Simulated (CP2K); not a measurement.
**CH5F2PSi (SMILES FC(F)[SiH2]P): AM1**

What is the vertical electron affinity of CH5F2PSi at AM1? 

Program for the calculation: CP2K 2026.2.

4 further runs of the same task are left out: 2 that didn't finish, 2 set aside as unsound or not needed.

**1. Starting point**

The species is CH5F2PSi (10 atoms), meant as a singlet with charge 0. SMILES: `FC(F)[SiH2]P`. The coordinates come from a GFN2-xTB relaxation. This is one conformer, not always the lowest.

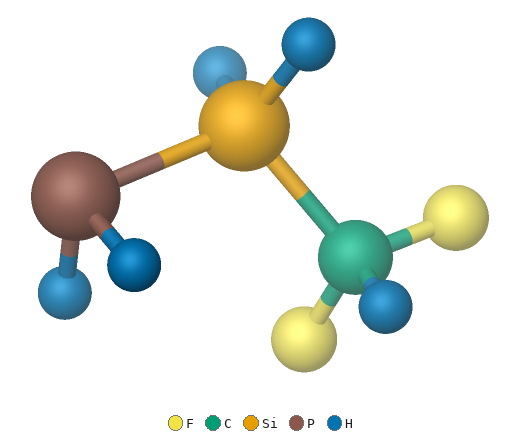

The structure, seen from a chosen angle (fluorine yellow, carbon teal, silicon amber, phosphorus brown, hydrogen blue).

**2. The energy at AM1**

qs.inp reads:

```
&global
  project_name qs
  run_type ENERGY
  print_level MEDIUM
&end

&force_eval
  method QUICKSTEP
  &dft
    &qs
      method AM1
      eps_default 1.0E-10
      &se
        &coulomb
          cutoff [angstrom] 50
          rc_range [angstrom] 0
        &end
        &exchange
          cutoff [angstrom] 50
          rc_range [angstrom] 0
        &end
      &end
    &end
    &poisson
      periodic NONE
      poisson_solver ANALYTIC
    &end
    &scf
      scf_guess ATOMIC
      eps_scf 1.0E-07
      max_scf 150
      added_mos 2
      &diagonalization
        algorithm STANDARD
      &end
      &mixing
        method DIRECT_P_MIXING
        alpha 0.4
      &end
    &end
    &print
      &moments
        periodic F
        reference COM
        max_moment 1
      &end
      &mo ON
        energies T
        occupation_numbers T
        ndigits 6
        &each
          qs_scf 0
        &end
        add_last NUMERIC
      &end
      &hirshfeld OFF
      &end
    &end
  &end
  &subsys
    ! vacuum box
    &cell
      abc 13.5 14.4 13.8
      periodic NONE
    &end
    &coord
      UNIT bohr
      F      0.6137641    -4.1587959     2.0016735
      C      0.8779479    -1.6382603     1.5776379
      F     -0.0758914    -0.4618491     3.6631585
      Si    -0.9918794    -0.5972857    -1.4172757
      P     -0.6914319     3.5941079    -1.9194326
      H      2.9189088    -1.2449327     1.5523155
      H     -3.6054274    -1.3599981    -0.9667272
      H      0.1903710    -1.9691324    -3.5057065
      H      1.9106076     3.6842101    -1.5856503
      H     -1.1469504     4.1519362     0.5999880
    &end
    &topology
      &center_coordinates
      &end
    &end
  &end
&end
```

The run is started by

```bash
$ OMP_NUM_THREADS=1 cp2k.psmp -i qs.inp -o qs.out
```

Standard output:

```text
CP2K| version string:                                       CP2K version 2026.2
[...]
 GLOBAL| Method name                                                        CP2K
[...]
 GLOBAL| Run type                                                         ENERGY
[...]
                             - Atoms:                                         10
[...]
                             - Spherical basis functions:                     25
[...]
 Number of electrons:                                                         32
[...]
     1 P_Mix/Diag. 0.40E+00    0.0     0.96169710       -45.0277965214 -4.50E+01
[...]
    30 DIIS/Diag.  0.81E-07    0.0     0.00000009       -50.6530710141 -4.26E-14
  *** SCF run converged in    30 steps ***
  Core-core repulsion energy [eV]:                           2327.93714130679155
  Core Hamiltonian energy [eV]:                             -2239.64565367420710
  Two-electron integral energy [eV]:                        -2933.26329301909072
  Electronic energy [eV]:                                   -3706.27730018375269
  Total energy [eV]:                                        -1378.34015887696137
  Atomic reference energy [eV]:                              1374.14050129890552
  Heat of formation [kcal/mol]:                               -96.84641212947713
[...]
 SE_DIPOLE| Moment [Debye]         -1.61206512       0.38643748      -0.20409839
 SE_DIPOLE| Derivative [a.u.]       0.00000000       0.00000000       0.00000000
 ENERGY| Total FORCE_EVAL ( QS ) energy [hartree]            -50.653071014058874
[...]
```

It took 0.28 s on 1 thread of Arm Neoverse V1, shared host.

**3. The doublet anion, same level**

mol.inp reads:

```
&FORCE_EVAL
   METHOD Quickstep
   &DFT
      CHARGE -1
      MULTIPLICITY 2
      SPIN_POLARIZED T
      ! Quickstep
      &QS
         METHOD AM1
         EPS_DEFAULT 1.0E-10
         &SE
            &COULOMB
               CUTOFF [angstrom] 50
               RC_RANGE [angstrom] 0
            &END COULOMB
            &EXCHANGE
               CUTOFF [angstrom] 50
               RC_RANGE [angstrom] 0
            &END EXCHANGE
         &END SE
      &END QS
      &POISSON
         PERIODIC NONE
         POISSON_SOLVER ANALYTIC
      &END POISSON
      ! self-consistent field
      &SCF
         SCF_GUESS ATOMIC
         EPS_SCF 1.0E-07
         MAX_SCF 100
         ADDED_MOS 4
         &DIAGONALIZATION
            ALGORITHM STANDARD
         &END DIAGONALIZATION
         &MIXING
            METHOD DIRECT_P_MIXING
            ALPHA 0.4
         &END MIXING
      &END SCF
      ! extra output
      &PRINT
         &MOMENTS
            PERIODIC F
            REFERENCE COM
            MAX_MOMENT 1
         &END MOMENTS
         &MO ON
            ENERGIES T
            OCCUPATION_NUMBERS T
            NDIGITS 6
            &EACH
               QS_SCF 0
            &END EACH
            ADD_LAST NUMERIC
         &END MO
         &HIRSHFELD OFF
         &END HIRSHFELD
      &END PRINT
   &END DFT
   &SUBSYS
      ! vacuum box
      &CELL
         ABC 13.5 14.4 13.8
         PERIODIC NONE
      &END CELL
      &COORD
         UNIT bohr
         F      0.6137641    -4.1587959     2.0016735
         C      0.8779479    -1.6382603     1.5776379
         F     -0.0758914    -0.4618491     3.6631585
         Si    -0.9918794    -0.5972857    -1.4172757
         P     -0.6914319     3.5941079    -1.9194326
         H      2.9189088    -1.2449327     1.5523155
         H     -3.6054274    -1.3599981    -0.9667272
         H      0.1903710    -1.9691324    -3.5057065
         H      1.9106076     3.6842101    -1.5856503
         H     -1.1469504     4.1519362     0.5999880
      &END COORD
      &TOPOLOGY
         &CENTER_COORDINATES
         &END CENTER_COORDINATES
      &END TOPOLOGY
   &END SUBSYS
&END FORCE_EVAL

&GLOBAL
   PROJECT mol
   RUN_TYPE ENERGY
   PRINT_LEVEL MEDIUM
&END GLOBAL
```

The run is started by

```bash
$ OMP_NUM_THREADS=1 cp2k.psmp -i mol.inp > mol.out 2>&1
```

Standard output:

```text
CP2K| version string:                                       CP2K version 2026.2
[...]
 GLOBAL| Method name                                                        CP2K
[...]
 GLOBAL| Run type                                                         ENERGY
[...]
                             - Atoms:                                         10
[...]
                             - Spherical basis functions:                     25
[...]
 Number of electrons:                                                         17
[...]
     1 P_Mix/Diag. 0.40E+00    0.0     0.48029941       -45.3529557395 -4.54E+01
[...]
    33 DIIS/Diag.  0.12E-06    0.0     0.00000007       -50.7055589855 -1.49E-13
  *** SCF run converged in    33 steps ***
  Core-core repulsion energy [eV]:                           2327.93714130679155
  Core Hamiltonian energy [eV]:                             -2270.32162131927362
  Two-electron integral energy [eV]:                        -2874.76789840910442
  Electronic energy [eV]:                                   -3707.70557052382537
  Total energy [eV]:                                        -1379.76842921703428
  Atomic reference energy [eV]:                              1374.14050129890552
  Heat of formation [kcal/mol]:                              -129.78311123318201
[...]
 SE_DIPOLE| Moment [Debye]         -2.58720105       4.30175585      -4.20323152
 SE_DIPOLE| Derivative [a.u.]       0.00000000       0.00000000       0.00000000
 ENERGY| Total FORCE_EVAL ( QS ) energy [hartree]            -50.705558985549118
[...]
```

Run time: 0.32 s. Hardware: 1 thread of Arm Neoverse V1, shared host.

**4. Summary of results**

At AM1:

| quantity | value |
| --- | --- |
| singlet CH5F2PSi: total energy | -50.65307 Eh |
| singlet CH5F2PSi: dipole moment | 1.67 D |
| singlet CH5F2PSi: HOMO energy | -10.59 eV |
| singlet CH5F2PSi: LUMO energy | -1.20 eV |
| singlet CH5F2PSi: HOMO–LUMO gap | 9.39 eV |
| singlet CH5F2PSi: heat of formation | -96.8 kcal/mol |
| doublet anion: total energy | -50.70556 Eh |
| doublet anion: HOMO energy (highest over α and β) | -1.64 eV |
| doublet anion: LUMO energy (lowest over α and β) | 5.33 eV |
| doublet anion: heat of formation | -129.8 kcal/mol |
| vertical electron affinity (to the doublet anion) | 1.428 eV |

**Reading.** At fixed nuclei the extra electron is bound by 1.43 eV (138 kJ/mol). A minimal valence basis can't be trusted even for the sign of an electron affinity.
